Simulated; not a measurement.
# ZrSeS: vibrational heat capacity

A single layer of ZrSeS with a hexagonal cell, 3.0 Å from its lowest to its highest nuclei, with a = 3.685 Å in the plane. The phonons behind the curve were computed with PBEsol from force constants that density-functional perturbation theory gave on 6 × 6 × 1 wavevectors (a plane-wave cutoff of 420 eV and 12 × 12 × 1 k-points).

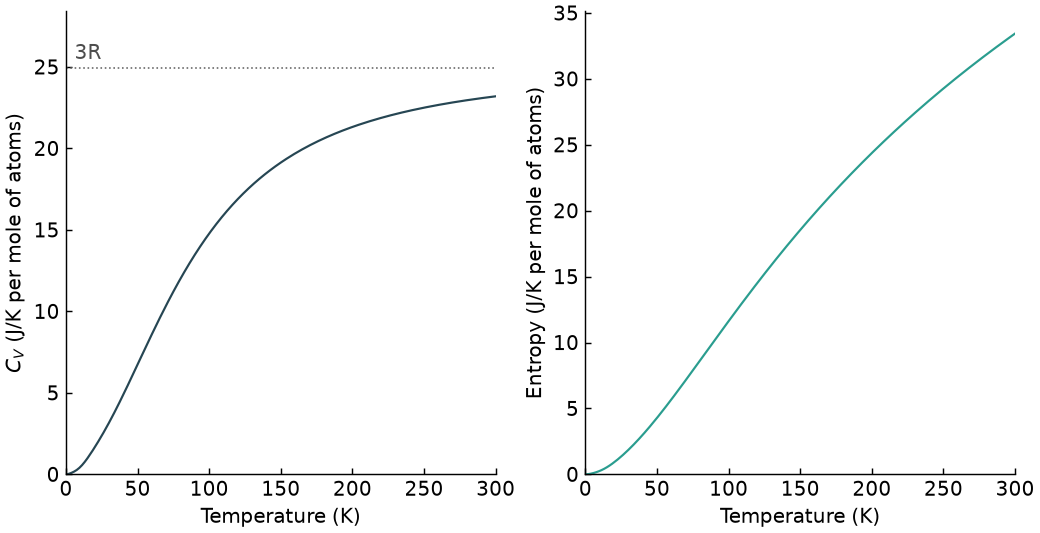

At 300 K the heat capacity is 23.2 J/K per mole of atoms, 93 % of the classical 3R = 24.9. Half of 3R is reached at 83 K and 90 % at 247 K. The highest phonon frequency is 320 cm⁻¹, which corresponds to 460 K: far below that temperature the stiffest modes are hardly excited. The vibrational entropy at 300 K is 33.6 J/K per mole of atoms. All of this is harmonic, at constant volume.

Cost of the run (DFPT phonons, PBEsol, ZrSeS, 3 atoms, k-mesh 12×12×1, cutoff 420 eV, q-mesh 6×6×1): 20 min of wall time on 4 threads of Arm Neoverse V1, shared host.
